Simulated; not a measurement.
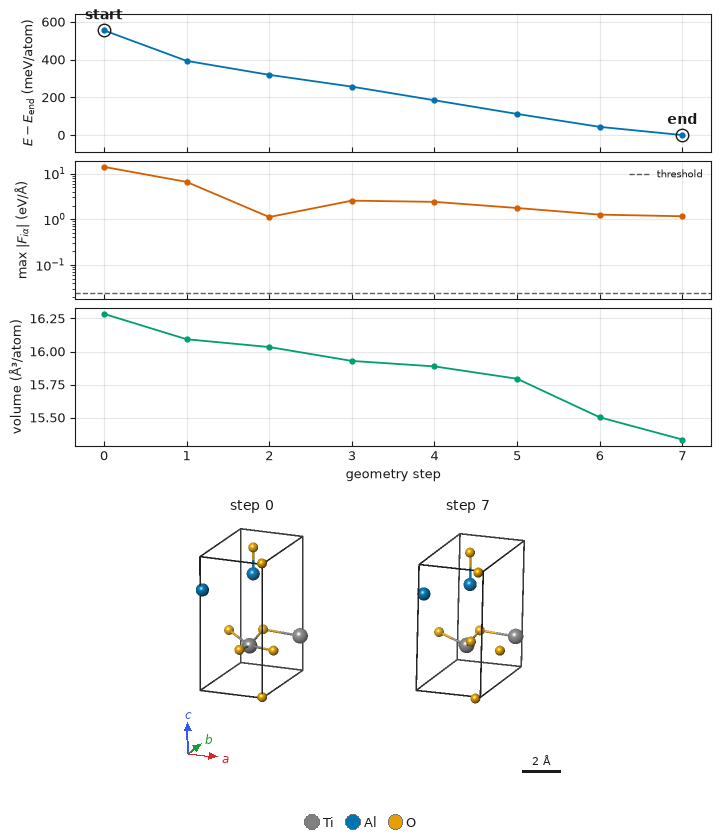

First and last geometry of a relaxation of crystalline TiAlO3 (a generated structure, set up in P1) (coarse preliminary run), with the history of the run. The picture is a ball-and-stick view of the cell of the calculation, seen slightly off an axis.

Level of theory: DFT PBE, scalar-relativistic, plane waves, PAW. Set-up: plane-wave cutoff 420 eV; k-point mesh 6 × 4 × 4; occupations gaussian; smearing width 0.2 eV; no spin polarisation; cell and atoms relaxed; force threshold 0.025 eV/Å; at most 60 steps.

### Did the run converge, and what did it change?

The run was cut off at its time limit before the relaxation converged, so the last structure is only a point on the way. Over 7 geometry steps the energy falls by 555 meV per atom. The largest force component goes from 14 to 1.2 eV/Å. The pressure goes from 3.25 to −0.68 GPa. An O atom moves most relative to the cell: 0.91 Å along [2 1 1]. By element the largest moves are O 0.91 Å, Al 0.37 Å, Ti 0.26 Å. The drawn cell changes as follows: a 3.574 → 3.681 Å (+3.0 %), b 6.122 → 6.000 Å (−2.0 %), c 7.445 → 6.958 Å (−6.5 %), α 90.2° → 86.4°, β 91.2° → 89.8°, γ 90.4° → 89.2°; the volume changes by −5.8 %. Some distances before and after: O–Ti 2.282 → 3.413 Å, O–Ti 2.119 → 3.178 Å, Ti–Ti 3.585 → 3.184 Å, Ti–Ti 3.514 → 3.174 Å. Bonds break, among them: O–Ti (2.12 → 3.18 Å), O–Ti (2.28 → 3.41 Å). Bond angles that change, for instance: O–Ti–O 114.7° → 78.6°, O–Ti–O 158.5° → 124.8°, O–Ti–O 109.2° → 77.3°. The space group stays P1 (No. 1). Cost: 4.3 min on 1 thread of Intel(R) Xeon(R) Platinum 8488C (Sapphire Rapids), with other jobs on the host, peak memory 0.61 GiB.

| step | E − E(0), meV/atom | largest force component, eV/Å | pressure, GPa | volume, Å³/atom |
| --- | --- | --- | --- | --- |
| 0 | 0.00 | 14.0075 | 3.25 | 16.285 |
| 1 | -161.63 | 6.5709 | 1.57 | 16.093 |
| 2 | -235.64 | 1.1198 | 1.42 | 16.034 |
| 3 | -298.17 | 2.5567 | -0.23 | 15.929 |
| 4 | -370.44 | 2.4062 | -1.26 | 15.887 |
| 5 | -442.78 | 1.7656 | -2.00 | 15.794 |
| 6 | -511.32 | 1.2645 | -1.00 | 15.502 |
| 7 | -554.79 | 1.1653 | -0.68 | 15.334 |

Limits of the set-up: layers or molecules are held without a dispersion correction, so their spacing is unreliable.
